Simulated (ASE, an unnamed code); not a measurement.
# Structural relaxation of twisted 2H-WTe2 bilayer, 38.21° (42 atoms)

Aim: bring twisted 2H-WTe2 bilayer, 38.21° (42 atoms) to a nearby minimum of the energy and see what moves.

Calculated with the unnamed code; Kohn-Sham DFT, PBE+D4, PAW (set soft_2), plane waves.

## Step 1: The structure

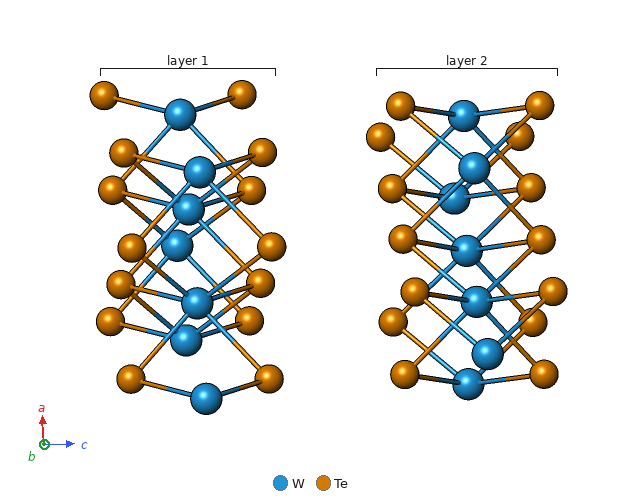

Start, viewed from the side, with the c axis across the page; tungsten blue, tellurium orange.

The cell holds 42 atoms: 14 W and 28 Te. Cell: a = 9.313 Å, b = 9.313 Å, c = 24.910 Å, α = 90.0°, β = 90.0°, γ = 120.0°. It derives from Te2W (2H-WTe2). 2H-WTe2 (a = 3.52 Å) under 2H-WTe2 (a = 3.52 Å), bilayer, commensurate cell of 7 unit cells a layer, twist 38.21 deg; facing planes 3.67 Å apart; 14 Å of vacuum; layers as built, displaced by a Gaussian of 0.01 Å. Regions: layer 1, 21 atoms (7 W and 14 Te); layer 2, 21 atoms (7 W and 14 Te). Vacuum lies along c.

Limits known from the start: No spin–orbit coupling is included, so levels derived from the heavy atoms are approximate.

## Step 2: Relaxation

With the cell held, the atoms are moved downhill towards a nearby minimum.

Input file input.yaml:

```yaml
crystal:
  lattice:
    - [9.313, 0.0, 0.0]
    - [-4.6565, 8.06529, 0.0]
    - [0.0, 0.0, 24.91]
  atoms:
    - { symbol: W, position: [0.19005, 0.23616, 0.35358] }
    - { symbol: Te, position: [0.23776, 0.04771, 0.42671] }
    - { symbol: Te, position: [0.23744, 0.0456, 0.28133] }
    - { symbol: W, position: [0.33391, 0.66781, 0.35335] }
    [... 32 atom lines left out ...]
    - { symbol: W, position: [0.76037, 0.80689, 0.64598] }
    - { symbol: Te, position: [0.80945, 0.04953, 0.71912] }
    - { symbol: Te, position: [0.80886, 0.04705, 0.5735] }
    - { symbol: W, position: [0.90513, 0.52549, 0.64662] }
    - { symbol: Te, position: [0.95205, 0.76232, 0.71899] }
    - { symbol: Te, position: [0.95246, 0.76283, 0.57338] }
kpoints:
  mp_grid: { grid: [2, 2, 1] }
hamiltonian:
  xc: pbe
  dispersion: d4
scf:
  occupations: { method: gaussian, width: 0.05 }
output:
  forces: true
relax:
  f_tol: 0.05
  max_steps: 42
```

Launch:

```bash
> dft run input.yaml --threads 8 --pin off --max-ram 15872MiB --backend cpu --events-out ev --progress --plain --runs-dir out
```

It took 1.9 min on 8 threads of Arm Neoverse V1, shared host; peak memory 11 GiB.

Notices of the run: relaxed geometry near dispersion switch.

Step by step:

```
step  energy less that of the first step (eV)  largest force component (eV/Å)
   1                                   0.0000                          0.6096
   2                                   0.7097                          1.3978
   3                                  -0.1287                          0.0178
```

Relaxation step 2 was tried and not accepted.

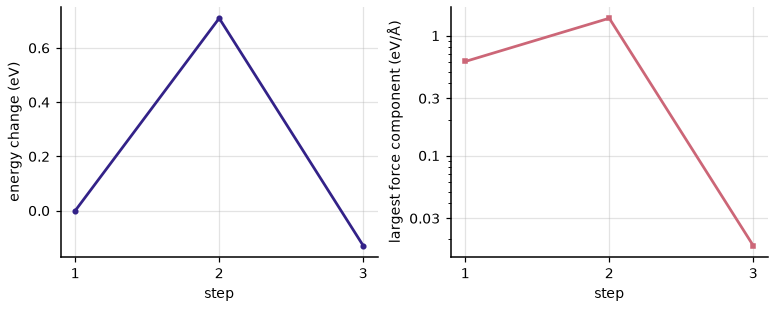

Energy and largest force along the relaxation.

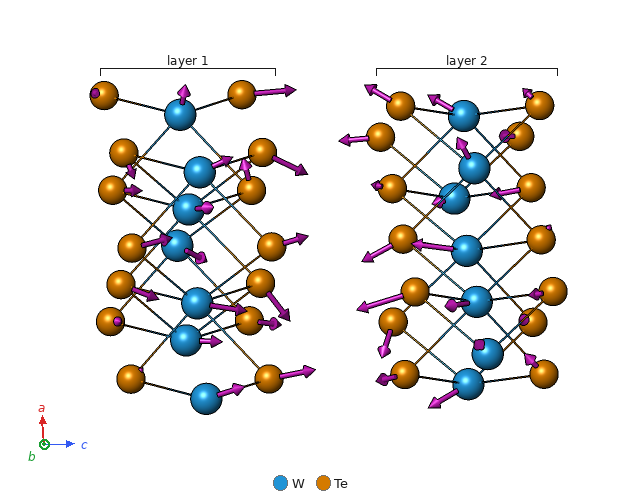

Displacements in the relaxation, exaggerated; the longest in the cell stands for 0.05 Å.

The atoms that moved most (Å):

```
atom      dx      dy      dz  length
Te33  -0.012  -0.009  -0.049   0.051
 W25   0.006   0.001  -0.044   0.045
Te17   0.004   0.000   0.044   0.044
Te14  -0.011  -0.017   0.037   0.042
  W4  -0.003  -0.009   0.039   0.040
Te20  -0.002   0.019   0.035   0.040
Te30  -0.037   0.009  -0.011   0.039
 Te5  -0.023  -0.020   0.024   0.039
```

The relaxation changed the energy by -3.06 meV/atom, and atoms moved by 0.03 Å r.m.s., 0.051 Å at most.

## Step 3: Distances and neighbours after relaxation

Normalised to the volume that the atoms fill. g(r), total and by pair (bins of 0.2 Å):

```
r (Å)  total  Te-Te   Te-W    W-W
 2.70   4.94   0.00  11.10   0.00
 2.90   0.00   0.00   0.00   0.00
 3.10   0.00   0.00   0.00   0.00
 3.30   0.00   0.00   0.00   0.00
 3.50   4.50   6.79   0.00  13.30
 3.70   0.43   0.97   0.00   0.00
 3.90   0.18   0.40   0.00   0.00
 4.10   0.00   0.00   0.00   0.00
 4.30   0.14   0.32   0.00   0.00
 4.50   1.99   0.29   4.17   0.00
 4.70   0.00   0.00   0.00   0.00
 4.90   0.00   0.00   0.00   0.00
 5.10   1.64   3.67   0.00   0.00
 5.30   0.09   0.20   0.00   0.00
 5.50   0.09   0.00   0.20   0.00
 5.70   2.44   0.00   5.48   0.00
 5.90   0.25   0.39   0.17   0.00
 6.10   1.67   2.33   0.32   4.44
 6.30   0.20   0.00   0.44   0.00
 6.50   0.06   0.14   0.00   0.00
 6.70   0.12   0.00   0.26   0.00
 6.90   0.28   0.25   0.38   0.00
 7.10   2.05   3.54   0.23   3.33
 7.30   0.17   0.25   0.00   0.51
 7.50   1.50   0.27   3.11   0.00
 7.70   0.45   0.31   0.50   0.80
 7.90   0.68   1.52   0.00   0.00
```

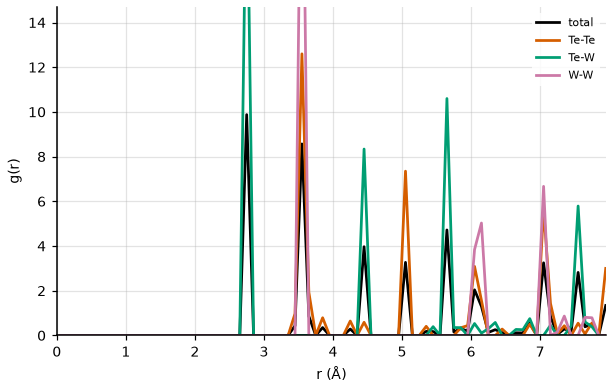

Pair distribution functions, with peaks cut at 14.

Bonds by pair of elements; cutoffs follow the first minimum of g(r), held within bounds set by covalent radii, and pairs that aren't listed don't count as bonded:

```
pair A-B  cutoff (Å)  bonds  mean length (Å)  spread (Å)  shortest (Å)  B about A  A about B
    Te-W        3.12     84             2.73       0.003          2.72          3          6
```

How many atoms have how many bonded neighbours:

```
element  mean   3   6
     Te     3  28   0
      W     6   0  14
```

Bond angles, per cent of each kind in bins of 5°:

```
angle (°)  Te-W-Te  W-Te-W
    75–80      4.3    13.1
    80–85     55.7    86.9
    85–90      0.0     0.0
    90–95      0.0     0.0
   95–100      0.0     0.0
  100–105      0.0     0.0
  105–110      0.0     0.0
  110–115      0.0     0.0
  115–120      0.0     0.0
  120–125      0.0     0.0
  125–130      0.0     0.0
  130–135      0.0     0.0
  135–140     40.0     0.0
```

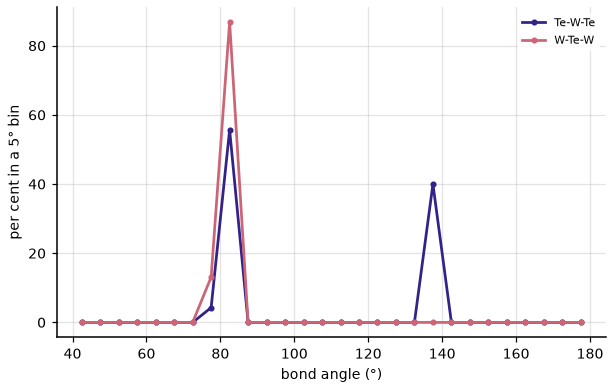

Distributions of the most common bond angles.

Bond angles (no mean is given where the spread exceeds 20°):

```
  angle  count  mean (°)  spread (°)
Te-W-Te    210         -           -
 W-Te-W     84      80.4         0.4
```

Counting bonds as in the table, all Te atoms have 3 and all W atoms have 6 bonded neighbours.

## Step 4: Single point at the relaxed geometry

The electronic structure is read at the final geometry, in a run of its own.

Input file input.yaml:

```yaml
crystal:
  lattice:
    - [9.313, 0.0, 0.0]
    - [-4.6565, 8.06529, 0.0]
    - [0.0, 0.0, 24.91]
  atoms:
    - { symbol: W, position: [0.18996, 0.23682, 0.35454] }
    - { symbol: Te, position: [0.23725, 0.04578, 0.42772] }
    - { symbol: Te, position: [0.23752, 0.04676, 0.28149] }
    - { symbol: W, position: [0.33308, 0.66671, 0.35493] }
    [... 32 atom lines left out ...]
    - { symbol: W, position: [0.76317, 0.80942, 0.64546] }
    - { symbol: Te, position: [0.80931, 0.04686, 0.71861] }
    - { symbol: Te, position: [0.80845, 0.04587, 0.57226] }
    - { symbol: W, position: [0.90695, 0.52495, 0.6456] }
    - { symbol: Te, position: [0.95323, 0.76216, 0.71862] }
    - { symbol: Te, position: [0.95438, 0.76236, 0.57232] }
kpoints:
  mp_grid: { grid: [2, 2, 1] }
hamiltonian:
  xc: pbe
  dispersion: d4
scf:
  occupations: { method: gaussian, width: 0.05 }
output:
  forces: true
  populations: true
  dos:
    method: { smearing: { sigma: 0.1 } }
    de: 0.1
    projected:
      site_lists:
        Te: [Te]
        W: [W]
        layer_1: [0, 1, 2, 3, 4, 5, 6, 7, 8, 9, 10, 11, 12, 13, 14, 15, 16, 17, 18, 19, 20]
        layer_2: [21, 22, 23, 24, 25, 26, 27, 28, 29, 30, 31, 32, 33, 34, 35, 36, 37, 38, 39, 40, 41]
  eigenvalues: true
  write_density: true
  write_potential: true
  volumetric_format: npy
  elf: true
```

It took 79 s on 8 threads; peak memory 11 GiB.

The program notes that the exchange-correlation potential is rough where the density is thin.

The run gave:

```
free energy                                      : -340849.2274 eV
free energy per atom                             : -8115.4578 eV/atom
SCF cycles                                       : 11
r.m.s. force component                           : 0.00584 eV/Å
longest force                                    : 0.02164 eV/Å
Fermi energy                                     : 5.703 eV
gap (highest filled to lowest empty level) : 1.397 eV
potential in mid-vacuum, over the Fermi level    : 4.127 eV
potential 4.5 Å over the upper face              : 4.127 eV
potential 4.5 Å under the lower face             : 4.127 eV
spilling of the projection                       : 0.00523
```

Löwdin charges by element (they lack the spilled electrons, 0.080 e an atom on average):

```
element  coordination  atoms  mean charge (e)  spread   least    most
     Te           all     28           0.0646  0.0032  0.0607  0.0689
      W           all     14            0.111  0.0015   0.110   0.114
```

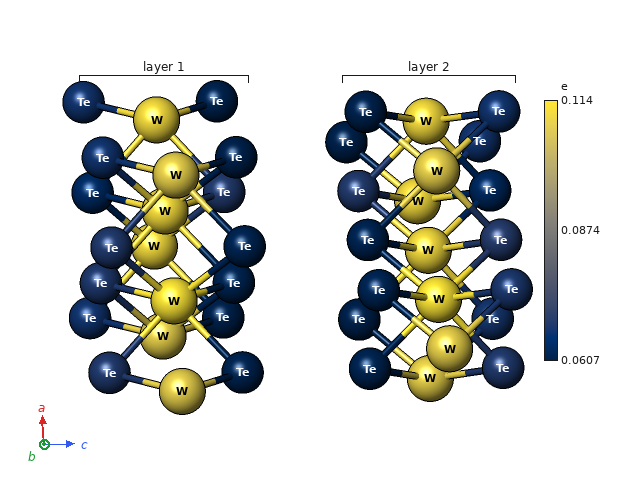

Atoms coloured by Löwdin charge.

By region:

```
 region  atoms  mean length of the force (eV/Å)
layer 1     21                            0.008
layer 2     21                             0.01
```

States in the cell by windows of 1 eV, zero at the Fermi level; the larger projections on atomic orbitals stand beside the total:

```
from (eV)  to (eV)  total  Te p  layer 2  layer 1   W d  W s  Te s
      -18      -14    0.0   0.0      0.0      0.0   0.0  0.0   0.0
      -14      -13    6.3   0.3      3.2      3.2   0.1  1.8   4.1
      -13      -12   13.1   0.9      6.5      6.5   0.4  1.2  10.5
      -12      -11   31.5   1.4     15.7     15.7   3.0  0.9  26.1
      -11      -10    5.1   0.0      2.5      2.5   0.8  0.0   4.2
      -10       -7    0.0   0.0      0.0      0.0   0.0  0.0   0.0
       -7       -6    5.3   3.6      2.6      2.6   0.7  0.7   0.2
       -6       -5   31.7  20.6     15.7     15.7   7.0  2.2   1.5
       -5       -4   30.7  20.2     15.2     15.2   7.1  1.1   1.8
       -4       -3   31.7  19.5     15.6     15.6  10.1  0.5   0.9
       -3       -2   42.3  23.5     20.8     20.8  16.9  0.2   0.9
       -2       -1   40.0  18.7     19.5     19.5  19.3  0.2   0.6
       -1        0   14.3   5.4      7.0      7.0   8.0  0.3   0.2
        0        1    8.4   2.0      4.0      4.0   5.6  0.3   0.1
        1        2   55.5  16.0     26.4     26.4  34.3  1.4   1.1
        2        3   24.4  10.3     11.1     11.1   9.2  1.9   0.7
        3        4   32.4  13.9     14.0     14.0  10.8  2.4   1.0
```

The stored curve holds about 252 of the 644 electrons; the rest, give or take the few that broadening carries across the Fermi level, lie in deeper levels below its range.

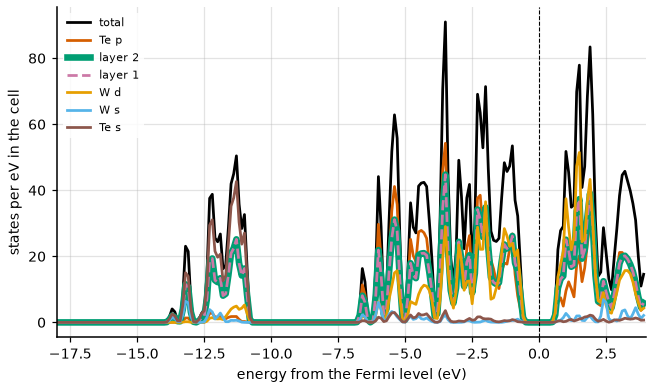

Total and projected density of states, with the broadening of the input.

The levels nearest the highest filled one (over half full), pooled over k-points and spins:

```
level less the highest filled one (eV)  occupation
                               -0.0874           2
                               -0.0855           2
                               -0.0446           2
                               -0.0427           2
                               -0.0415           2
                                     0           2
                                  1.40           0
                                  1.43           0
                                  1.43           0
                                  1.43           0
                                  1.45           0
                                  1.45           0
```

Planar average of the electrostatic potential energy along the normal, with the Fermi level as zero, after a running mean with a triangular window 4 Å wide at its base:

```
height (Å)  potential energy (eV)
       0.0                   4.13
       1.0                   4.13
       1.9                   4.13
       2.9                   4.12
       4.0                   3.98
       5.0                   2.83
       6.0                   0.43
       6.9                  -2.75
       7.9                  -6.59
       8.9                  -8.59
      10.0                  -5.93
      10.9                  -2.15
      11.9                   0.25
      12.9                   0.42
      13.8                  -1.72
      14.8                  -5.40
      15.9                  -8.51
      16.9                  -7.05
      17.9                  -3.28
      18.8                  -0.02
      19.8                   2.56
      20.8                   3.91
      21.9                   4.12
      22.8                   4.13
      23.8                   4.13
      24.8                   4.13
```

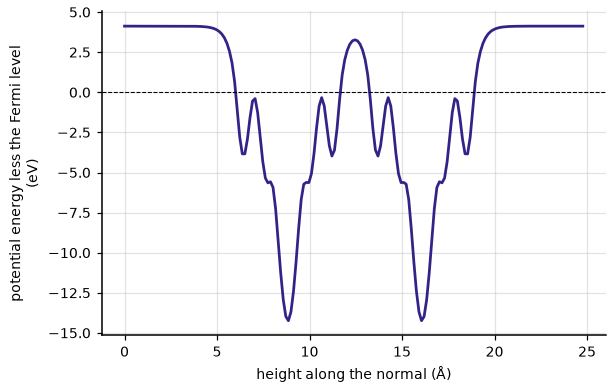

Planar average of the electrostatic potential energy; the dashed line is the Fermi level.

Mean Löwdin charges: Te +0.06, W +0.11 e (they miss 0.52 % of the electrons, so they add up to more than the cell's charge). Charges this small depend on the projection, at times even in sign. The largest share in the top eV of filled states is W d (54 % of the projected weight), and in the lowest eV of empty states W d (69 % of the projected weight). The potential stands 4.83 eV above the highest filled level over the upper face and 4.83 eV under the lower one, a reading of the ionisation potential at this level on the run's k-points.

## Step 5: Results

```
energy change in the relaxation                  : -3.065 meV/atom
r.m.s. displacement                              : 0.03 Å
largest displacement                             : 0.051 Å
free energy per atom                             : -8115.4578 eV/atom
r.m.s. force component                           : 0.00584 eV/Å
gap (highest filled to lowest empty level) : 1.397 eV
potential in mid-vacuum, over the Fermi level    : 4.127 eV
wall time of the 2 DFT runs                      : 3.2 min
```

In words: Relaxation lowers the energy by 3.06 meV/atom and moves atoms by 0.03 Å r.m.s. By the final cutoffs no bond was broken or made. From the first step to the last the energy fell by 0.129 eV, and the largest move was 0.05 Å (Te33). Counting bonds as in the table, all Te atoms have 3 and all W atoms have 6 bonded neighbours. The highest filled and lowest empty levels differ by 1.40 eV on the run's k-points; the mesh holds the band edges only if they fold onto it, so the gap at this level can be narrower or closed. The potential stands 4.83 eV above the highest filled level over the upper face and 4.83 eV under the lower one, a reading of the ionisation potential at this level on the run's k-points.

**Limits.** The relaxed geometry lies near a switch of the dispersion model's C6 values, so it may be an artefact of their interpolation.

[Logs are printed without paths, hosts, clocks, repeated set-up lines and the standing remarks that a program may print on its own settings, such as how far it seeks lower states.]

[Hosts, paths, dates, database ids (printed as entryN), source tags and the programs' standing remarks are cut or masked in the printed files.]
